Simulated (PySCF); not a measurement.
C₄H₈P₂: excited-state calculation

- system: C₄H₈P₂
- method: TDDFT PBE0/def2-SVPD, vertical, gas phase, core orbitals frozen in the response (PySCF 2.14.0)

The geometry comes from this level: GFN2-xTB, normal-mode sample at 600 K. It belongs to a series of runs on one base structure; here: normal-mode sample 3 at 600 K.

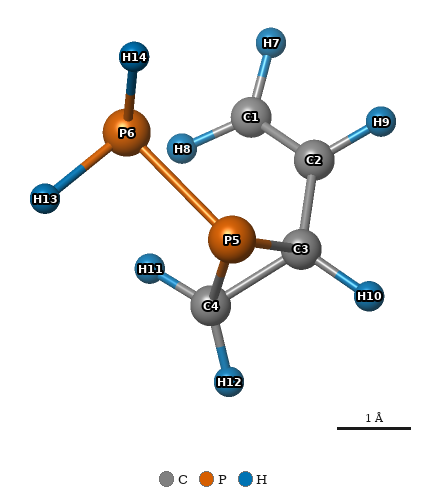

**Figure 1.** The structure (ball-and-stick view, seen at a tilt; atoms are numbered from 1 in the order of the input). Bond lengths as drawn: C–C 1.31 to 1.48 Å, C–H 1.06 to 1.16 Å, C–P 1.76 to 1.93 Å, H–P 1.56 to 1.67 Å and P–P 2.14 Å.

### Results in brief

| quantity | value |
| --- | --- |
| outcome | converged |
| total energy | −839.076903 hartree |
| HOMO | −6.68 eV |
| LUMO | −0.44 eV |
| dipole moment | 0.83 D |
| mean polarisability | 101.61 a.u. |
| lowest singlet excitation | 4.92 eV |
| hardware | 1 CPU thread, shared host |
| wall time | 23 s |
| peak memory | 0.86 GiB |

### Input file
```
{"job": {"kind": "uv", "xc": "PBE0", "basis": "def2-SVPD", "nstates": 5, "ntriplets": 2}, "charge": 0, "multiplicity": 1}
C     -1.485706     0.689415    -0.461700
C     -0.893259    -0.439675    -0.751001
C     -0.035555    -1.212882     0.109204
C      0.152428    -0.782911     1.515862
P      1.609347    -0.599746     0.268875
P      1.313136     1.516697     0.209911
H     -1.897012     1.201448    -1.336198
H     -1.340788     1.124286     0.489211
H     -1.084597    -0.775485    -1.743366
H      0.032335    -2.361939    -0.056598
H     -0.198328     0.240709     1.786578
H      0.022569    -1.643998     2.175401
H      2.235580     1.671142     1.461102
H      2.439975     1.975998    -0.927099
```

The first line tells a small driver script what to run in PySCF; the rest is the geometry in Å.

Launched with:
```bash
OMP_NUM_THREADS=1 python <driver script> task.json out
```

### What the program printed
```
coarse grid: 12552 points
cycle   1  E = -838.9416805817  dE =  7.401e-01  |g| = 3.531e-01  |ddm| = 6.183e+00
cycle   2  E = -838.9188603660  dE =  2.282e-02  |g| = 4.520e-01  |ddm| = 1.547e+00
cycle   3  E = -838.9777715642  dE = -5.891e-02  |g| = 6.557e-02  |ddm| = 1.010e+00
cycle   4  E = -838.9789048059  dE = -1.133e-03  |g| = 3.090e-02  |ddm| = 2.404e-01
cycle   5  E = -838.9791727333  dE = -2.679e-04  |g| = 6.979e-03  |ddm| = 7.408e-02
cycle   6  E = -838.9791866349  dE = -1.390e-05  |g| = 2.067e-03  |ddm| = 2.825e-02
cycle   7  E = -838.9791879592  dE = -1.324e-06  |g| = 4.680e-04  |ddm| = 6.683e-03
final grid: 111664 points
cycle   8  E = -839.0768887110  dE = -3.255e-05  |g| = 7.172e-03  |ddm| = 1.634e-01
cycle   9  E = -839.0768705343  dE =  1.818e-05  |g| = 1.057e-02  |ddm| = 3.595e-02
cycle  10  E = -839.0769029763  dE = -3.244e-05  |g| = 1.213e-03  |ddm| = 2.310e-02
cycle  11  E = -839.0769034280  dE = -4.517e-07  |g| = 2.155e-04  |ddm| = 3.517e-03
cycle  12  E = -839.0769034404  dE = -1.236e-08  |g| = 7.065e-05  |ddm| = 7.156e-04
cycle  13  E = -839.0769034418  dE = -1.437e-09  |g| = 3.125e-05  |ddm| = 2.572e-04
cycle  14  E = -839.0769034421  dE = -2.819e-10  |g| = 8.748e-06  |ddm| = 8.190e-05
```

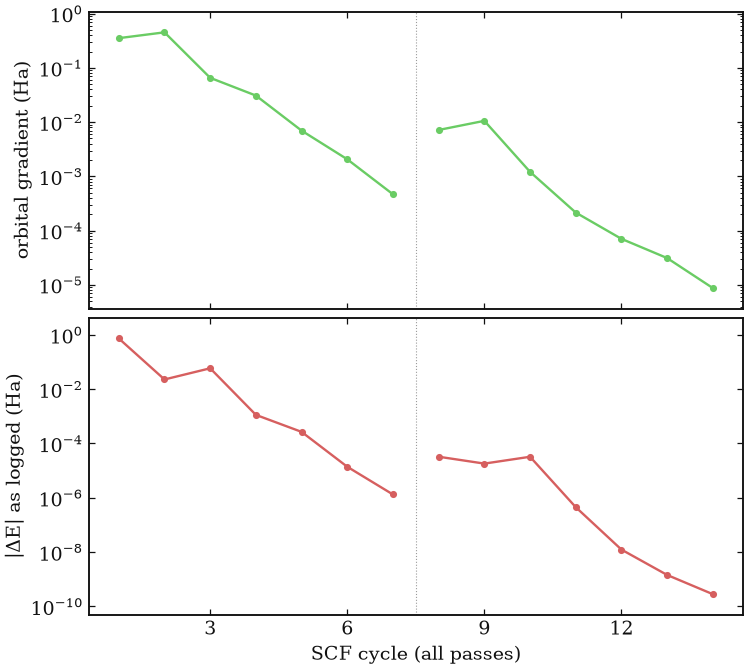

**Figure 2.** Convergence of the self-consistent field: orbital gradient and size of the energy change against the SCF cycle. The dotted line marks the change from a coarse to the final integration grid. The first 7 cycles use a coarse grid, the final grid takes over at cycle 8, and the field converges after 14 cycles in all.

```
converged SCF energy = -839.0769034421

Static polarisability (au): isotropic 101.612, principal 86.359 104.369 114.106

Singlet excitations
state   eV       nm        f      main configurations
  1   4.9190    252.1   0.01445   H->L 0.96
  2   5.2897    234.4   0.00313   H-1->L 0.83, H->L+1 0.14
  3   5.3567    231.5   0.02073   H->L+1 0.81, H-1->L 0.12
  4   5.6947    217.7   0.02123   H-1->L+1 0.50, H->L+2 0.46
  5   5.7456    215.8   0.03588   H->L+2 0.44, H-1->L+1 0.43

Triplet excitations (Tamm-Dancoff, eV): 4.1997 4.3518
```

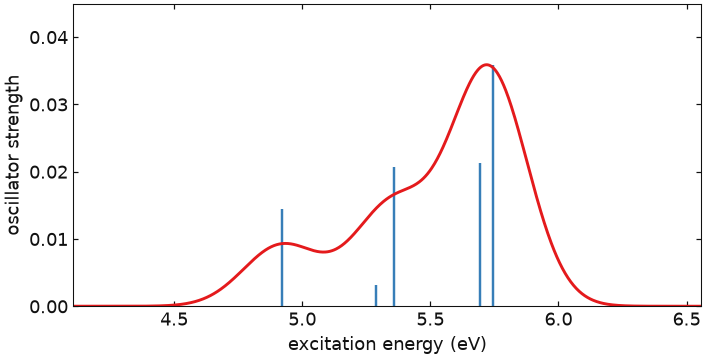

**Figure 3.** Computed excitations as sticks (degenerate states added up, dark ones marked on the axis), with a Gaussian envelope of 0.35 eV full width at half maximum, scaled to the tallest. Of the 5 states the lowest lies at 4.92 eV (f = 0.014); the strongest line is at 5.75 eV, or 216 nm (f = 0.036).

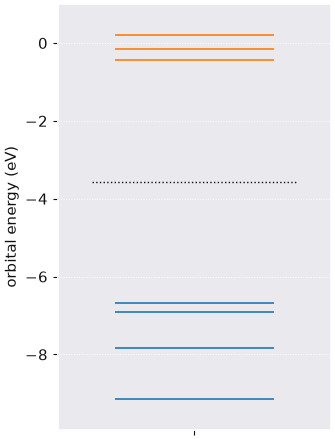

**Figure 4.** Orbital energies near the frontier; the dotted line parts filled from empty levels, and levels within 0.02 eV of each other stand side by side. Highest filled −6.67 eV, lowest empty −0.44 eV, 6.23 eV apart.

Hardware used: one thread of Intel Xeon Platinum 8488C. The machine was shared with other jobs.
